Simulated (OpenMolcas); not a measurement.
# One shape, several levels: SnHF3 (SMILES [H][Sn]([F])([F])[F])

We compute a comparison of 5 runs (HF/STO-3G, PBE0/def2-SVP, S12h/ANO-R1, MP2/3-21G, MP2/def2-SVP) of SnHF3. 

Program for the calculation: OpenMolcas 26.06.

6 further runs of the same task are left out: 1 that didn't finish, 5 set aside as unsound or not needed.

### 1 The system as given

SnHF3: 5 atoms, total charge 0, spin state singlet. As SMILES, `[H][Sn]([F])([F])[F]`. The shape comes from GFN2-xTB, which is rough for such elements, and wasn't checked as a minimum.

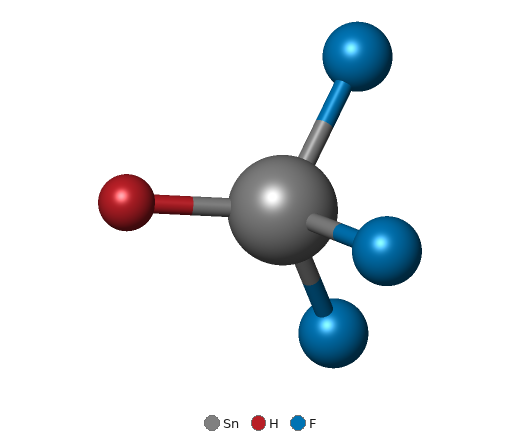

The structure, seen from a chosen angle (tin grey, hydrogen red, fluorine blue).

### 2 Energy and gradient at HF/STO-3G (run 1)

Input file struct.xyz:

```xyz
5

Sn     0.001160    -0.001910     0.158480
H      0.011060    -0.016900     1.830520
F      1.723270     0.009710    -0.674170
F     -0.872260     1.500970    -0.641300
F     -0.863220    -1.491870    -0.673520
```

Input file mol.inp:

```
* F3HSn Hartree-Fock
&GATEWAY
BasLib=$CurrDir
Coord=struct.xyz
Basis=STO-3G
Group=NoSym
&SEWARD
&SCF
Thresholds=1e-10 1e-07 1e-07 1e-05
PrOrbitals=1 1
&ALASKA
```

The basis set STO-3G is read from a file made from the Basis Set Exchange's data (not shown).

The run is started by

```sh
$ export MOLCAS_MEM=1860
$ pymolcas mol.inp > mol.log
```

The log of the run:

```text
--- Start Module: gateway ---
[...]
--- Stop Module: gateway /rc=_RC_ALL_IS_WELL_ ---
[...]
      Basis functions           43
[...]
--- Start Module: scf ---
[...]
       Convergence after   9 Iterations
[...]
::    Total SCF energy                              -6257.9984274068
[...]
      Total spin, S                                     0.0000000000
[...]
      Total electronic charge=   78.000000
      Total            charge=   -0.000000
[...]
      Dipole Moment (debye):
      Origin of the operator (angstrom)=   -0.0005    0.0006   -0.0952
                   X=  1.6041E-02               Y= -2.5922E-02               Z=  2.3543E+00           Total=  2.3545E+00
      Quadrupole Moment (debye*angstrom):
[...]
--- Stop Module: scf /rc=_RC_ALL_IS_WELL_ ---
--- Start Module: alaska ---
[...]
 *              Molecular gradients               *
 **************************************************
  Irreducible representation: a
 ------------------------------------------------------------------------------------------
                              X                       Y                       Z
 ------------------------------------------------------------------------------------------
  SN1               2.55329517966224E-04   -3.96210569287458E-04    1.53673025213195E-02
  H2                8.25286002912456E-05   -8.60152227478844E-05    1.84968160469765E-02
  F3                1.50961811942381E-02    1.01632403543939E-04   -1.13660160356623E-02
  F4               -7.83427014533800E-03    1.34544964882792E-02   -1.11010015597302E-02
  F5               -7.59976916700822E-03   -1.30739030997233E-02   -1.13971009729248E-02
 ------------------------------------------------------------------------------------------
--- Stop Module: alaska /rc=_RC_ALL_IS_WELL_ ---
[...]
```

Run time: 2.8 s. Hardware: 1 thread of Arm Neoverse V2, shared host; peak memory 0.38 GiB.

### 3 Energy and gradient at PBE0/def2-SVP (core potential) (run 2)

Input file input.xyz:

```xyz
5

Sn     0.001160    -0.001910     0.158480
H      0.011060    -0.016900     1.830520
F      1.723270     0.009710    -0.674170
F     -0.872260     1.500970    -0.641300
F     -0.863220    -1.491870    -0.673520
```

Input file job.inp:

```
&gateway
 baslib
 $CurrDir
 coord
 input.xyz
 basis
 def2-SVP
 group
 NoSym

&seward
 gridinput
 Grid=UltraFine
 End of Grid

&scf
 ksdft
 PBE0
 thresholds
 1e-10 1e-07 1e-07 1e-05
 prorbitals
 1 1

&alaska
```

The basis set def2-SVP is read from a file made from the Basis Set Exchange's data (not shown).

The run is started by

```sh
$ export MOLCAS_MEM=1860
$ pymolcas job.inp > job.log
```

The log of the run:

```text
--- Start Module: gateway ---
[...]
--- Stop Module: gateway /rc=_RC_ALL_IS_WELL_ ---
[...]
      Basis functions           73
[...]
--- Start Module: scf ---
[...]
       Convergence after  14 Iterations
[...]
::    Total KS-DFT energy                            -513.9667682534
[...]
      Total spin, S                                     0.0000000000
[...]
      Total electronic charge=   50.000000
      Total            charge=   -0.000000
[...]
      Dipole Moment (debye):
      Origin of the operator (angstrom)=   -0.0005    0.0006   -0.0952
                   X=  2.5694E-02               Y= -4.0458E-02               Z=  3.8564E+00           Total=  3.8567E+00
      Quadrupole Moment (debye*angstrom):
[...]
--- Stop Module: scf /rc=_RC_ALL_IS_WELL_ ---
[...]
--- Start Module: alaska ---
[...]
 *              Molecular gradients               *
 **************************************************
  Irreducible representation: a
 ------------------------------------------------------------------------------------------
                              X                       Y                       Z
 ------------------------------------------------------------------------------------------
  SN1               2.05015622438423E-04   -2.95663035694060E-04    1.06269383541644E-02
  H2               -4.32995498682934E-05    8.74722219077195E-05   -4.90897972223348E-03
  F3               -2.38939246170133E-03   -2.38147704869074E-05   -1.85970018772963E-03
  F4                1.04526963816376E-03   -1.81830350825507E-03   -1.96316147316189E-03
  F5                1.18240675110215E-03    2.05030909246062E-03   -1.89509697101808E-03
 ------------------------------------------------------------------------------------------
--- Stop Module: alaska /rc=_RC_ALL_IS_WELL_ ---
[...]
```

Run time: 16 s. Hardware: 1 thread of Arm Neoverse V2, shared host; peak memory 0.42 GiB.

Runs 3 to 4 aren't shown in full; the table further down has their settings and results.

### 4 A single-point energy at MP2/def2-SVP (core potential) (run 5)

struct.xyz is that of step 2.

Input file test.inp:

```
&gateway
 baslib = $CurrDir
 coord = struct.xyz
 basis = def2-SVP
 group = NoSym

&seward

&scf
 thresholds = 1e-10 1e-07 1e-07 1e-05
 prorbitals = 0

&mbpt2
 frozen = 7
```

The basis set def2-SVP is read from a file made from the Basis Set Exchange's data (not shown).

The run is started by

```sh
$ export MOLCAS_MEM=1860
$ pymolcas test.inp > test.log
```

The log of the run:

```text
--- Start Module: gateway ---
[...]
--- Stop Module: gateway /rc=_RC_ALL_IS_WELL_ ---
[...]
      Basis functions           73
[...]
--- Start Module: scf ---
[...]
       Convergence after  12 Iterations
[...]
::    Total SCF energy                               -512.0618138924
[...]
      Total spin, S                                     0.0000000000
[...]
      Total electronic charge=   50.000000
      Total            charge=   -0.000000
[...]
      Dipole Moment (debye):
      Origin of the operator (angstrom)=   -0.0005    0.0006   -0.0952
                   X=  2.9650E-02               Y= -4.6695E-02               Z=  4.4466E+00           Total=  4.4470E+00
      Quadrupole Moment (debye*angstrom):
[...]
--- Stop Module: scf /rc=_RC_ALL_IS_WELL_ ---
[...]
--- Start Module: mbpt2 ---
[...]
WARNING!
Default frozen orbitals as non valence orbitals is overwritten by user input.
Default values:   3
[...]
       Reference weight ( Cref**2 )         =        0.86064
::    Total MBPT2 energy                             -512.7364338456
[...]
      Total MBPT2 calculations                           0.19      0.22
--- Stop Module: mbpt2 /rc=_RC_ALL_IS_WELL_ ---
[...]
```

Run time: 3.9 s. Hardware: 1 thread of Arm Neoverse V2, shared host; peak memory 0.42 GiB.

### 5 Overview of the runs

```
run                              level  integration grid  integral approximation   energy (Eh)  dipole moment (D) of the reference  HOMO energy (eV)  LUMO energy (eV)  wall time
  1                          HF/STO-3G                 –                    none  -6257.998427                                2.35             -9.78              9.37      2.8 s
  2     PBE0/def2-SVP (core potential)         UltraFine                    none   -513.966768                                3.86            -10.89             -2.04       16 s
  3  S12h/ANO-R1 (sfX2C, RICD fitting)                 –                    RICD  -6477.228683                                3.71            -10.62             -1.94       28 s
  4                          MP2/3-21G                 –                    none  -6294.074250                                4.13            -14.57              2.48      2.6 s
  5      MP2/def2-SVP (core potential)                 –                    none   -512.736434                                4.45            -15.26              1.79      3.9 s
```

### 6 Results

```
                                          quantity          value
                               run 5: total energy  -512.73643 Eh
         run 5: dipole moment (mean-field density)         4.45 D
        run 5: HOMO energy (Hartree–Fock orbitals)      -15.26 eV
        run 5: LUMO energy (Hartree–Fock orbitals)        1.79 eV
      run 5: HOMO–LUMO gap (Hartree–Fock orbitals)       17.04 eV
run 5: correlation energy (7 core orbitals frozen)     -674.6 mEh
```

What this shows: Over runs 1, 2, 3 the dipole moment (its size) runs from 2.35 D (HF/STO-3G) to 3.86 D (PBE0/def2-SVP). The two ends differ in method and basis and core potential. Over runs 1, 2, 3 the HOMO–LUMO gap runs from 8.68 eV (S12h/ANO-R1) to 19.15 eV (HF/STO-3G). The two ends differ in method and basis and Hamiltonian. Totals of different functionals can't be ranked against each other. Some runs of one species differ in core potentials or relativity; totals across that change don't compare. In run 1 the basis is minimal, so the values are rough. In runs 1, 4 relativity is left out where basis or elements ask for it. All runs together took 53 s, the longest 28 s.
